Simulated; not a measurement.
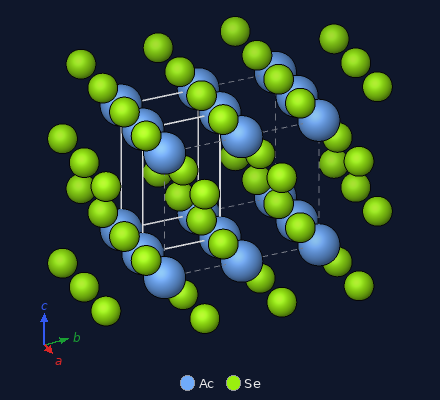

The structure; the drawing may span several cells.

Structure (in its standard cell), coordinates from a relaxation at fixed volume with the program, DFT PBE, scalar-relativistic, plane waves, PAW; the starting structure was generated, so it need not be a known form of this composition:

```
CELL_PARAMETERS angstrom
4.79478 0.00000 0.00000
-2.39739 4.15240 0.00000
0.00000 0.00000 5.91286
ATOMIC_POSITIONS crystal
Ac 0.00000 0.00000 0.00000
Se 0.33333 0.66667 0.24542
Se 0.66667 0.33333 0.75458
```

What does the kinematic electron diffraction pattern along [101] look like at 300 kV (B = 0.8 Å²)?

Answer. The spots form a centred rectangular net whose two shortest vectors correspond to d = 4.15 Å and 3.40 Å, 65.8° apart. They are 0 1 0 and 1 0 -1. The pattern has symmetry 2. Reflections such as 2 -1 -2, 1 2 -1, 1 -4 -1 are allowed by the space group alone, but for these atoms absent or too weak to see.

Strongest reflections with d > 1.05 Å, one of each family (|F|² from tabulated Gaussian fits of the electron scattering factors, times a small damping for the curvature of the Ewald sphere):

```csv
hkl,d (Å),I (strongest = 100)
1 0 -1,3.398,100
1 -3 -1,1.517,21
2 -2 -2,1.699,20
0 3 0,1.384,19
2 0 -2,1.699,17
1 1 -1,2.222,16
```

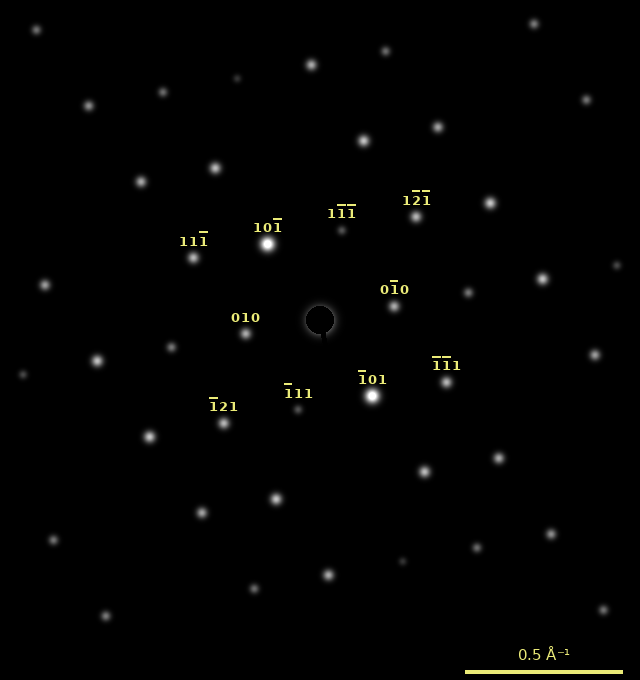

Calculated pattern, seen from the source side with [101] pointing towards the source.

Cost: a run of the PBE fixed-volume relaxation behind this (3 atoms in its input) took 34 s of wall time on 2 threads of Arm Neoverse V2, with a peak memory of 0.75 GiB. Command: `dft run input.yaml --threads 2 --pin off --max-ram 3072MiB --backend cpu --events-out ev --progress --plain --runs-dir out`. The host was shared, and the program was a development build.
